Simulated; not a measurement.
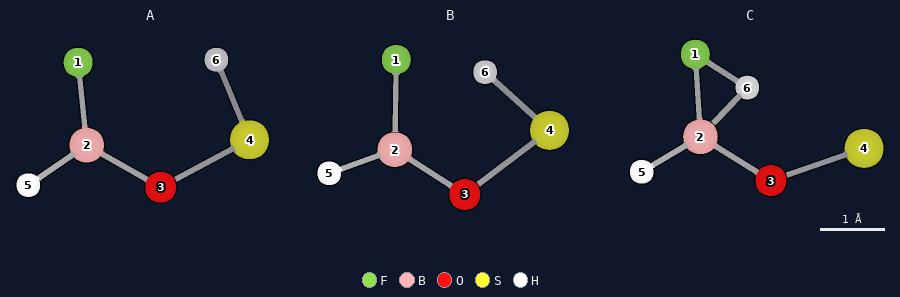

3 geometries from one relaxation of BH2SOF, in shuffled order. The picture is a ball-and-stick view, seen at a tilt.

The run was meant to prepare an end point of a later path (hydrogen shift) calculation, from a guessed geometry; whether the relaxed structure still is that end point isn't judged here.

Method: RKS PBE-D4/def2-SVP. (no spin polarisation; force threshold 0.02 eV/Å; at most 50 steps)

> Put them in the order of the run, from the start to the converged end.

C, B, A. They are steps 0, 4, 11, at +141.2 kcal/mol, +18.3 kcal/mol relative to the last. The largest move after the best rigid fit is that of H6, 1.27 Å. Largest moves by element: H 1.27 Å, F 0.32 Å, B 0.28 Å, S 0.27 Å, O 0.21 Å. Some distances before and after: B2–H6 1.170 → 2.665 Å, F1–H6 0.986 → 2.306 Å, S4–H6 2.097 → 1.369 Å, O3–S4 1.673 → 1.723 Å. New bonds form, among them: S4–H6 (2.10 → 1.37 Å). Bonds break, among them: B2–H6 (1.17 → 2.66 Å), F1–H6 (0.99 → 2.31 Å). Among the angles between lasting bonds that change: B2–O3–S4 129.5° → 123.5°. The energy falls by 141.2 kcal/mol in 11 geometry steps. Largest force component: 9.1 eV/Å at the start, 0.0083 eV/Å at the end.

Cost: the PBE-D4/def2-SVP relaxation behind this (6 atoms in its input) took 41 s of wall time on one thread of Intel Xeon at 2.5 GHz (Skylake/Cascade Lake), with a peak memory of 0.16 GiB. Command: `dft run input.yaml --threads 1 --pin off --max-ram 2048MiB --backend cpu --events-out ev --progress --plain --runs-dir out`. The host was shared, and the program was a development build.
